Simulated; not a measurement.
LaCo$_{2}$B$_{2}$: geometry relaxation (part 1 of 3)

LaCo$_{2}$B$_{2}$ (5 atoms in the cell), computed with DFT PBE, scalar-relativistic, plane waves, PAW, spin-polarised.

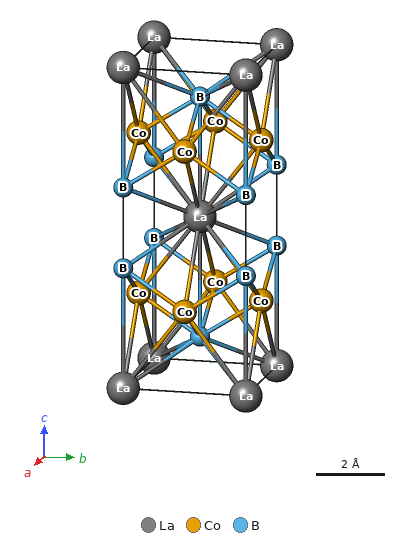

The structure as given in the input (ball-and-stick view of the cell 2 times as large as that of the calculation, set on its symmetry axes, seen at an oblique angle).

## Input
```yaml
crystal:
  lattice:
    - [-1.8617836525, 1.8617836525, 4.8756611495]
    - [1.8617836525, -1.8617836525, 4.8756611495]
    - [1.8617836525, 1.8617836525, -4.8756611495]
  atoms:
    - { symbol: La, position: [0.0, 0.0, 0.0] }
    - { symbol: Co, position: [0.75, 0.25, 0.5], spin: 1.5 }
    - { symbol: Co, position: [0.25, 0.75, 0.5], spin: 1.5 }
    - { symbol: B, position: [0.374, 0.374, 0.0] }
    - { symbol: B, position: [0.626, 0.626, 0.0] }
basis:
  ecutwfc: 420
  ecutrho_ratio: 4
kpoints:
  mp_grid: { grid: [8, 8, 8] }
hamiltonian:
  xc: pbe
scf:
  occupations: { method: gaussian, width: 0.05 }
output:
  forces: true
  stress: true
  eigenvalues: true
  populations: true
magnetization:
  spin_polarized: true
relax:
  f_tol: 0.03
  max_steps: 60
  cell: { stress_tol: 0.3 }
```

Launched with:
```bash
dft run input.yaml --threads 4 --pin off --max-ram 8192MiB --backend cpu --events-out ev --progress --plain --runs-dir out
```

## Output
```
basis.fft_grid_basis auto: the FFT boxes are laid along the combinations [[1, 0, 1], [0, 1, 1], [0, 0, 1]] of the cell's own vectors, 3.724, 3.724 and 5.541 Å long. The dense box has 25×25×40 points. Along the cell's own vectors, as sized, it would have 40×40×40, 2.56 times as many. Of the 16 symmetry operations that the crystal satisfies within crystal.symmetry.tolerance (time reversal apart; of a slab, those that keep its plane) the dense box along the cell's own vectors carries 16, and the one as laid loses 12 of those. basis.fft_grid_basis: typed keeps the cell's own vectors: state it where this run's energies or levels are differenced outside the engine with another run's, or held beside a run that keeps those vectors.
La: projections on atomic orbitals take those of the free atom [Kr 4d10] 4f0 5s2 5p6 5d1 6s2, of charge +0.00 (hamiltonian.pseudopotentials.projection_atoms); the dataset's partial waves leave at most 1.9e-5 of an orbital's norm unspanned inside its sphere
Engine: dft, x86_64-unknown-linux-gnu
Pseudopotentials: kind: paw
Pseudopotential: La, paw, valence charge 11, recommended cutoff 420 eV (normal), La.paw
Pseudopotential: Co, paw, valence charge 17, recommended cutoff 420 eV (normal), Co.paw
Pseudopotential: B, paw, valence charge 3, recommended cutoff 420 eV (normal), B.paw
Functional definition: PBE
  parameter kappa = 0.804
  parameter beta = 0.06672455060314922
  exchange = pbe_x(kappa = kappa, mu = beta*pi^2/3)
  correlation = pbe_c(beta = beta)
Crystal: 5 atoms, lattice volume = 67.601 Å³
Basis set: ecut = 420 eV, 1333 PW (Γ), FFT grids on a1+a3, a2+a3, a3, exchange–correlation on 50×50×80 points (8 copies of the dense FFT grid, shifted against one another)
Bands: 33, of which v1, the nominal top of the filled ones, is band 26 counted from 1 (25 counted from 0)
Symmetry: 16 space group operations
Space group: I4/mmm (ITA 139), of the structure as read, at distance tolerance 4.1e-5 Å
Magnetic group: BNS 139.531 (UNI 1191), of the structure as read, at distance tolerance 4.1e-5 Å
k-points: 59 of 512
Non-local potential: La, projectors of the file, l = 0: 3, l = 1: 2, l = 2: 2, l = 3: 3
Non-local potential: Co, projectors of the file, l = 0: 3, l = 1: 2, l = 2: 3, l = 3: 1
Non-local potential: B, projectors of the file, l = 0: 2, l = 1: 2, l = 2: 1
PAW form: soft (Blöchl's): semilocal exchange-correlation on the pseudo side does not see the compensation charge
PAW one-centre angular grid: La, 590 points (default); XC on 64 Gauss nodes
PAW one-centre angular grid: Co, 590 points (default); XC on 64 Gauss nodes
PAW one-centre angular grid: B, 110 points (default); XC on 64 Gauss nodes
Initial density: superposition of atomic densities (chi_scale 0.1, normalization cell, long waves kept (reshape's long-wave potential 0.00 eV rms))
Starting moments: Σ|m| = 3 μB on 2 of 5 sites
Initial wavefunctions: pseudopotential atomic-orbital guess
Functional: x = pbe(κ = 0.804, μ = 0.2195149727645171), c = pbe(β = 0.06672455060314922)
SCF iter   1: F=—  HF=-16820.609338 eV  |F-HF|=—  |Δ(HF+E_count)|=         —  Δρ=1.43e-1 (↑1.43e-1 ↓1.27e-1)  dr2=4.12e1  dr2_m=1.01e-1  M=2.318 μB ∫|m|=2.866 μB  β_m=0.30  ethr=3.10e-3  ⟨swp⟩=3.9  Hψ=14964  notcnv=0
Mixer restart at iter 1: flushing history
preconditioner: auto → Kerker (q_TF=auto, 2.603 Å⁻¹)  [metal: Δε(μ)=0.005 eV  Ē_g=7.259 eV  σ=0.050 eV  W_gap=0.06  n_scr=24 (ndim 8)  ℏωp=25.9 eV  f_vac=0.000  D(μ)=5.18/eV (n_scr^D=60)]
spin=Collinear: Kerker preconditioning applied to the charge; magnetization (m = ρ↑ − ρ↓) channel mixes plain (no charge-response kernel on spin).
SCF iter   2: F=—  HF=-16812.549457 eV  |F-HF|=—  |Δ(HF+E_count)|=    8.06e0  Δρ=1.91e-2 (↑1.91e-2 ↓1.79e-2)  dr2=1.19e0  dr2_m=2.27e-2  M=2.370 μB ∫|m|=2.873 μB  β_m=0.30  ethr=3.10e-3  ⟨swp⟩=3.7  Hψ=10352  notcnv=0  defer=298
SCF iter   3: F=—  HF=-16812.842752 eV  |F-HF|=—  |Δ(HF+E_count)|=   2.93e-1  Δρ=1.80e-2 (↑1.29e-2 ↓1.80e-2)  dr2=4.24e-1  dr2_m=3.96e-2  M=2.159 μB ∫|m|=2.746 μB  β_m=0.52  ethr=2.34e-3  ⟨swp⟩=2.5  Hψ=6525  notcnv=0  defer=275
SCF iter   4: F=—  HF=-16813.955231 eV  |F-HF|=—  |Δ(HF+E_count)|=    1.11e0  Δρ=3.99e-2 (↑7.29e-3 ↓3.99e-2)  dr2=8.48e-1  dr2_m=2.26e-1  M=1.535 μB ∫|m|=2.383 μB  β_m=0.49  ethr=8.32e-4  ⟨swp⟩=2.5  Hψ=6801  notcnv=0  defer=278
SCF iter   5: F=-16814.900875 eV  HF=-16815.139199 eV  |F-HF|=2.38e-1  |Δ(HF+E_count)|=    1.18e0  Δρ=3.66e-2 (↑3.66e-2 ↓1.40e-2)  dr2=2.10e-1  dr2_m=3.56e-1  M=0.971 μB ∫|m|=1.960 μB  β_m=0.67  ethr=8.32e-4  ⟨swp⟩=4.0  Hψ=8277  notcnv=0  defer=278
SCF iter   6: F=-16815.059342 eV  HF=-16815.324830 eV  |F-HF|=2.65e-1  |Δ(HF+E_count)|=         —  Δρ=6.34e-2 (↑4.46e-2 ↓6.34e-2)  dr2=2.26e-1  dr2_m=1.80e0  M=0.231 μB ∫|m|=0.783 μB  β_m=1.00  ethr=4.11e-4  ⟨swp⟩=3.1  Hψ=8829  notcnv=0  defer=308
Mixer restart at iter 6: flushing history
SCF iter   7: F=—  HF=-16815.416383 eV  |F-HF|=—  |Δ(HF+E_count)|=   9.16e-2  Δρ=2.68e-2 (↑2.68e-2 ↓6.00e-3)  dr2=1.89e-1  dr2_m=1.31e-1  M=0.075 μB ∫|m|=0.362 μB  β_m=0.67  ethr=9.80e-5  ⟨swp⟩=3.7  Hψ=11211  notcnv=0  defer=308
SCF iter   8: F=—  HF=-16815.343615 eV  |F-HF|=—  |Δ(HF+E_count)|=   7.28e-2  Δρ=2.76e-2 (↑8.55e-3 ↓2.76e-2)  dr2=6.85e-1  dr2_m=5.70e-2  M=0.032 μB ∫|m|=0.211 μB  β_m=0.58  ethr=9.80e-5  ⟨swp⟩=3.2  Hψ=9274  notcnv=0  defer=354
SCF iter   9: F=—  HF=-16815.312355 eV  |F-HF|=—  |Δ(HF+E_count)|=   3.13e-2  Δρ=8.35e-3 (↑8.35e-3 ↓6.39e-3)  dr2=2.40e-2  dr2_m=3.14e-2  M=0.024 μB ∫|m|=0.171 μB  β_m=0.79  ethr=9.80e-5  ⟨swp⟩=3.0  Hψ=8035  notcnv=0  defer=354
SCF iter  10: F=—  HF=-16815.305900 eV  |F-HF|=—  |Δ(HF+E_count)|=   6.46e-3  Δρ=6.32e-3 (↑6.32e-3 ↓2.88e-3)  dr2=3.41e-2  dr2_m=1.88e-3  M=0.007 μB ∫|m|=0.054 μB  β_m=0.89  ethr=4.70e-5  ⟨swp⟩=2.3  Hψ=6882  notcnv=0  defer=343
SCF iter  11: F=—  HF=-16815.306506 eV  |F-HF|=—  |Δ(HF+E_count)|=   6.06e-4  Δρ=2.09e-3 (↑2.09e-3 ↓6.18e-4)  dr2=2.80e-3  dr2_m=3.51e-4  M=0.003 μB ∫|m|=0.020 μB  β_m=0.80  ethr=4.70e-5  ⟨swp⟩=2.0  Hψ=5705  notcnv=0  defer=343
SCF iter  12: F=—  HF=-16815.305704 eV  |F-HF|=—  |Δ(HF+E_count)|=   8.02e-4  Δρ=3.04e-4 (↑2.46e-4 ↓3.04e-4)  dr2=1.94e-4  dr2_m=2.53e-6  M=-0.000 μB ∫|m|=0.002 μB  β_m=0.90  ethr=5.49e-6  ⟨swp⟩=2.2  Hψ=6736  notcnv=0  defer=343
SCF iter  13: F=—  HF=-16815.305733 eV  |F-HF|=—  |Δ(HF+E_count)|=   2.92e-5  Δρ=1.21e-4 (↑1.21e-4 ↓6.26e-5)  dr2=1.69e-5  dr2_m=5.73e-7  M=0.000 μB ∫|m|=0.001 μB  β_m=0.95  ethr=3.81e-7  ⟨swp⟩=2.0  Hψ=5467  notcnv=0  defer=343
SCF iter  14: F=—  HF=-16815.305734 eV  |F-HF|=—  |Δ(HF+E_count)|=   1.17e-6  Δρ=1.30e-5 (↑1.30e-5 ↓5.29e-6)  dr2=6.22e-8  dr2_m=3.40e-8  M=0.000 μB ∫|m|=0.000 μB  β_m=0.97  ethr=3.31e-8  ⟨swp⟩=2.0  Hψ=6092  notcnv=0  defer=343
SCF iter  15: F=—  HF=-16815.305734 eV  |F-HF|=—  |Δ(HF+E_count)|=   9.80e-9  Δρ=4.17e-6 (↑4.17e-6 ↓1.21e-6)  dr2=7.02e-9  dr2_m=3.11e-9  M=-0.000 μB ∫|m|=0.000 μB  β_m=0.99  ethr=1.22e-10  ⟨swp⟩=2.5  Hψ=6970  notcnv=0  defer=343
SCF iter  16: F=—  HF=-16815.305734 eV  |F-HF|=—  |Δ(HF+E_count)|=  1.24e-10  Δρ=1.41e-6 (↑1.29e-6 ↓1.41e-6)  dr2=4.11e-9  dr2_m=3.63e-12  M=-0.000 μB ∫|m|=0.000 μB  β_m=0.99  ethr=1.38e-11  ⟨swp⟩=2.0  Hψ=5505  notcnv=0  defer=343
SCF iter  17: F=-16815.305734 eV  HF=-16815.305734 eV  |F-HF|=2.31e-9  |Δ(HF+E_count)|=  3.35e-10  Δρ=1.04e-6 (↑9.77e-7 ↓1.04e-6)  dr2=2.63e-9  dr2_m=8.96e-13  M=0.000 μB ∫|m|=0.000 μB  ethr=8.06e-12  ⟨swp⟩=8.4  Hψ=14316  notcnv=0
at 1 of the mixer's solves, the last at iteration 4, it left a direction of its history that read negative out of its fit and stepped the other way along it
WARN: the starting moments were not kept: the SCF closed with an absolute magnetisation of 1.1e-6 μB, where they sum to 3 μB in size (2 sites). That is at most 0.1 of that sum. Measured as dr2_m measures the in/out step, that magnetisation stands 4.3e-13 eV from none, at or under the dr2_threshold of 1.0e-7 eV: it is no larger than a step whose dr2_m would equal this threshold. The system may hold no moment; this SCF shows only that its start led to no more than that. To try another start: raise the starting moments (crystal.atoms[].spin, magnetization.per_species, magnetization.initial_magnetization, or on a non-collinear deck that types none of these the spinor_matrix: blocks that start its atoms; where the total moment is fixed, keep their sum and leave initial_magnetization as it is; typed ones take the place of any that the run laid by itself, positive ones on a crystal's lanthanoids without a Hubbard term where scf.initial_density.shell_occupations: [] is typed) or, if the notice of its spin-set hold's release reads "site moments contracting" or "site moments show no strong build", lengthen the hold (scf.mixing.spin_hold: { on: { confirm: 4 } }). Each may lead to a state that holds a moment. A second SCF, from the converged charge density, with the starting moments and any scf.initial_density.shell_occupations laid on it anew, would have followed, and was not run: the deck does not ask for one (magnetization.retry_lost_moments is false, the default). To let it run, set magnetization.retry_lost_moments: true and run the deck again, where that key's refused combinations let it; where memory then withholds it, that run's warning says so.
SCF 1 converged in 17 iterations: F = -16815.305734 eV  dr2 = 2.63e-9
  greatest PAW one-centre occupation: 1.000 electrons in one spin orbital (limit 2), on the Co atom at site 2 (counted from 0), in its partial waves of l = 0
relax step   1: F+E_penalty+E_count = -16815.30573433 eV  Δ(F+E_penalty+E_count) = +0.000e0 eV  max|allowed force component| = 2.221e0 eV/Å  Δτ_max = 0.0000 Å  P = -12.518 GPa  Ω = 67.601 Å³  (17 SCF iters, dr2 threshold 1.00e-7 eV, accepted)
Crystal: 5 atoms, lattice volume = 63.827 Å³
Basis set: ecut = 420 eV, 1243 PW (Γ), FFT grids on a1+a3, a2+a3, a3, exchange–correlation on 50×50×80 points (8 copies of the dense FFT grid, shifted against one another)
Initial density: handed on by an earlier stage of this run
Starting moments: Σ|m| = 3 μB on 2 of 5 sites; this step starts from the density that it was given
Initial wavefunctions: those handed on with the density
iter 1 solved again at ethr=5.61e-4 eV; its pass at ethr=3.10e-3 eV (dr2=2.86e-1 eV) is discarded
SCF iter   1: F=—  HF=-16815.976264 eV  |F-HF|=—  |Δ(HF+E_count)|=         —  Δρ=1.51e-2 (↑1.51e-2 ↓1.14e-2)  dr2=2.87e-1  dr2_m=1.07e-2  M=0.012 μB ∫|m|=0.024 μB  β_m=0.30  ethr=5.61e-4  ⟨swp⟩=1.0  Hψ=25284  notcnv=0
preconditioner: auto → Kerker (q_TF=auto, 2.628 Å⁻¹)  [metal: Δε(μ)=0.020 eV  Ē_g=7.395 eV  σ=0.050 eV  W_gap=0.22  n_scr=14 (ndim 8)  ℏωp=26.7 eV  f_vac=0.000  D(μ)=1.09/eV (n_scr^D=2)]
spin=Collinear: Kerker preconditioning applied to the charge; magnetization (m = ρ↑ − ρ↓) channel mixes plain (no charge-response kernel on spin).
SCF iter   2: F=—  HF=-16815.884620 eV  |F-HF|=—  |Δ(HF+E_count)|=   9.16e-2  Δρ=6.14e-3 (↑4.50e-3 ↓6.14e-3)  dr2=6.24e-2  dr2_m=5.73e-3  M=0.009 μB ∫|m|=0.018 μB  β_m=0.31  ethr=5.61e-4  ⟨swp⟩=2.2  Hψ=6049  notcnv=0
SCF iter   3: F=—  HF=-16815.897771 eV  |F-HF|=—  |Δ(HF+E_count)|=   1.32e-2  Δρ=4.54e-3 (↑3.26e-3 ↓4.54e-3)  dr2=4.56e-2  dr2_m=3.04e-3  M=0.006 μB ∫|m|=0.014 μB  β_m=0.65  ethr=1.22e-4  ⟨swp⟩=2.1  Hψ=5329  notcnv=0  defer=207
SCF iter   4: F=—  HF=-16815.913525 eV  |F-HF|=—  |Δ(HF+E_count)|=   1.58e-2  Δρ=3.59e-3 (↑3.29e-3 ↓3.59e-3)  dr2=3.87e-2  dr2_m=1.83e-5  M=0.000 μB ∫|m|=0.003 μB  β_m=0.71  ethr=8.95e-5  ⟨swp⟩=2.3  Hψ=6104  notcnv=0  defer=332
SCF iter   5: F=—  HF=-16815.906956 eV  |F-HF|=—  |Δ(HF+E_count)|=   6.57e-3  Δρ=2.34e-3 (↑2.27e-3 ↓2.34e-3)  dr2=7.27e-3  dr2_m=4.78e-6  M=-0.000 μB ∫|m|=0.001 μB  β_m=0.85  ethr=7.60e-5  ⟨swp⟩=2.6  Hψ=6002  notcnv=0  defer=336
SCF iter   6: F=—  HF=-16815.909507 eV  |F-HF|=—  |Δ(HF+E_count)|=   2.55e-3  Δρ=6.43e-4 (↑6.11e-4 ↓6.43e-4)  dr2=5.98e-4  dr2_m=3.32e-7  M=-0.000 μB ∫|m|=0.000 μB  β_m=0.93  ethr=1.43e-5  ⟨swp⟩=2.0  Hψ=6208  notcnv=0  defer=346
SCF iter   7: F=—  HF=-16815.909667 eV  |F-HF|=—  |Δ(HF+E_count)|=   1.61e-4  Δρ=5.92e-5 (↑5.10e-5 ↓5.92e-5)  dr2=7.10e-6  dr2_m=2.02e-8  M=-0.000 μB ∫|m|=0.000 μB  β_m=0.96  ethr=1.17e-6  ⟨swp⟩=2.0  Hψ=6489  notcnv=0  defer=345
SCF iter   8: F=—  HF=-16815.909670 eV  |F-HF|=—  |Δ(HF+E_count)|=   3.02e-6  Δρ=2.20e-5 (↑2.02e-5 ↓2.20e-5)  dr2=8.43e-7  dr2_m=5.72e-10  M=-0.000 μB ∫|m|=0.000 μB  β_m=0.98  ethr=1.39e-8  ⟨swp⟩=2.1  Hψ=6330  notcnv=0  defer=344
SCF iter   9: F=—  HF=-16815.909670 eV  |F-HF|=—  |Δ(HF+E_count)|=   8.95e-8  Δρ=4.78e-6 (↑4.78e-6 ↓4.21e-6)  dr2=5.30e-8  dr2_m=5.32e-11  M=0.000 μB ∫|m|=0.000 μB  β_m=0.99  ethr=1.65e-9  ⟨swp⟩=2.0  Hψ=6121  notcnv=0  defer=344
SCF iter  10: F=-16815.909670 eV  HF=-16815.909670 eV  |F-HF|=2.62e-8  |Δ(HF+E_count)|=   8.24e-9  Δρ=3.84e-6 (↑3.84e-6 ↓3.63e-6)  dr2=3.08e-8  dr2_m=7.84e-12  M=0.000 μB ∫|m|=0.000 μB  ethr=1.04e-10  ⟨swp⟩=7.4  Hψ=15442  notcnv=0
the starting moments were not kept: the SCF closed with an absolute magnetisation of 2.6e-6 μB, where they sum to 3 μB in size (2 sites). That is at most 0.1 of that sum. Measured as dr2_m measures the in/out step, that magnetisation stands 2.7e-12 eV from none, at or under the dr2_threshold of 5.0e-7 eV: it is no larger than a step whose dr2_m would equal this threshold.
SCF 2 converged in 10 iterations: F = -16815.909670 eV  dr2 = 3.08e-8
[... from here on the iterations of each SCF are left out, up to the last one ...]
relax step   2: F+E_penalty+E_count = -16815.90967002 eV  Δ(F+E_penalty+E_count) = -6.039e-1 eV  max|allowed force component| = 1.656e0 eV/Å  Δτ_max = 0.1096 Å  P = -3.705 GPa  Ω = 63.827 Å³  energy of the carried Pulay correction = +2.691e-3 eV  (10 SCF iters, dr2 threshold 5.00e-7 eV, accepted)
Crystal: 5 atoms, lattice volume = 63.315 Å³
preconditioner: auto → Kerker (q_TF=auto, 2.632 Å⁻¹)  [metal: Δε(μ)=0.000 eV  Ē_g=7.565 eV  σ=0.050 eV  W_gap=0.00  n_scr=14 (ndim 8)  ℏωp=26.8 eV  f_vac=0.000  D(μ)=2.87/eV (n_scr^D=32)]
spin=Collinear: Kerker preconditioning applied to the charge; magnetization (m = ρ↑ − ρ↓) channel mixes plain (no charge-response kernel on spin).
the starting moments were not kept: the SCF closed with an absolute magnetisation of 8.4e-6 μB, where they sum to 3 μB in size (2 sites). That is at most 0.1 of that sum. Measured as dr2_m measures the in/out step, that magnetisation stands 4.6e-11 eV from none, at or under the dr2_threshold of 5.0e-7 eV: it is no larger than a step whose dr2_m would equal this threshold.
SCF 3 converged in 11 iterations: F = -16816.392482 eV  dr2 = 3.86e-8
relax step   3: F+E_penalty+E_count = -16816.39248236 eV  Δ(F+E_penalty+E_count) = -4.828e-1 eV  max|allowed force component| = 4.304e-1 eV/Å  Δτ_max = 0.1958 Å  P = +2.881 GPa  Ω = 63.315 Å³  energy of the carried Pulay correction = +3.068e-3 eV  (11 SCF iters, dr2 threshold 5.00e-7 eV, accepted)
Crystal: 5 atoms, lattice volume = 65.066 Å³
Basis set: ecut = 420 eV, 1293 PW (Γ), FFT grids on a1+a3, a2+a3, a3, exchange–correlation on 50×50×80 points (8 copies of the dense FFT grid, shifted against one another)
preconditioner: auto → Kerker (q_TF=auto, 2.620 Å⁻¹)  [metal: Δε(μ)=0.004 eV  Ē_g=7.446 eV  σ=0.050 eV  W_gap=0.05  n_scr=24 (ndim 8)  ℏωp=26.4 eV  f_vac=0.000  D(μ)=3.09/eV (n_scr^D=32)]
spin=Collinear: Kerker preconditioning applied to the charge; magnetization (m = ρ↑ − ρ↓) channel mixes plain (no charge-response kernel on spin).
the search or the solves at the SCF's close seem to have found levels that the self-consistency loop had missed (the run counts 2). By its estimate they hold under 1e-12 electrons; where the run keeps them, the occupations were computed again with them
the starting moments were not kept: the SCF closed with an absolute magnetisation of 1.5e-5 μB, where they sum to 3 μB in size (2 sites). That is at most 0.1 of that sum. Measured as dr2_m measures the in/out step, that magnetisation stands 9.4e-11 eV from none, at or under the dr2_threshold of 5.0e-7 eV: it is no larger than a step whose dr2_m would equal this threshold.
SCF 4 converged in 10 iterations: F = -16816.590067 eV  dr2 = 8.69e-9
relax step   4: F+E_penalty+E_count = -16816.59006743 eV  Δ(F+E_penalty+E_count) = -1.976e-1 eV  max|allowed force component| = 3.846e-1 eV/Å  Δτ_max = 0.1167 Å  P = +3.238 GPa  Ω = 65.066 Å³  energy of the carried Pulay correction = +1.790e-3 eV  (10 SCF iters, dr2 threshold 5.00e-7 eV, accepted)
Crystal: 5 atoms, lattice volume = 66.314 Å³
Basis set: ecut = 420 eV, 1301 PW (Γ), FFT grids on a1+a3, a2+a3, a3, exchange–correlation on 50×50×80 points (8 copies of the dense FFT grid, shifted against one another)
preconditioner: auto → Kerker (q_TF=auto, 2.183 Å⁻¹)  [metal: Δε(μ)=0.026 eV  Ē_g=7.293 eV  σ=0.050 eV  W_gap=0.28  n_scr=10 (ndim 8)  ℏωp=26.2 eV  f_vac=0.000  D(μ)=1.69/eV (n_scr^D=10)]
spin=Collinear: Kerker preconditioning applied to the charge; magnetization (m = ρ↑ − ρ↓) channel mixes plain (no charge-response kernel on spin).
the search or the solves at the SCF's close seem to have found levels that the self-consistency loop had missed (the run counts 2). By its estimate they hold under 1e-12 electrons; where the run keeps them, the occupations were computed again with them
the starting moments were not kept: the SCF closed with an absolute magnetisation of 4.6e-6 μB, where they sum to 3 μB in size (2 sites). That is at most 0.1 of that sum. Measured as dr2_m measures the in/out step, that magnetisation stands 1.9e-12 eV from none, at or under the dr2_threshold of 5.0e-7 eV: it is no larger than a step whose dr2_m would equal this threshold.
SCF 5 converged in 10 iterations: F = -16816.642798 eV  dr2 = 1.56e-10
relax step   5: F+E_penalty+E_count = -16816.64279755 eV  Δ(F+E_penalty+E_count) = -5.273e-2 eV  max|allowed force component| = 1.291e-1 eV/Å  Δτ_max = 0.0117 Å  P = +0.216 GPa  Ω = 66.314 Å³  energy of the carried Pulay correction = +9.003e-4 eV  (10 SCF iters, dr2 threshold 5.00e-7 eV, accepted)
```

Cost: the PBE cell relaxation behind this (5 atoms in its input) took 30 s of wall time on 4 threads of Intel Xeon 6975P-C (Granite Rapids), with a peak memory of 0.63 GiB. The host was shared, so the time is rough. The program was a development build.
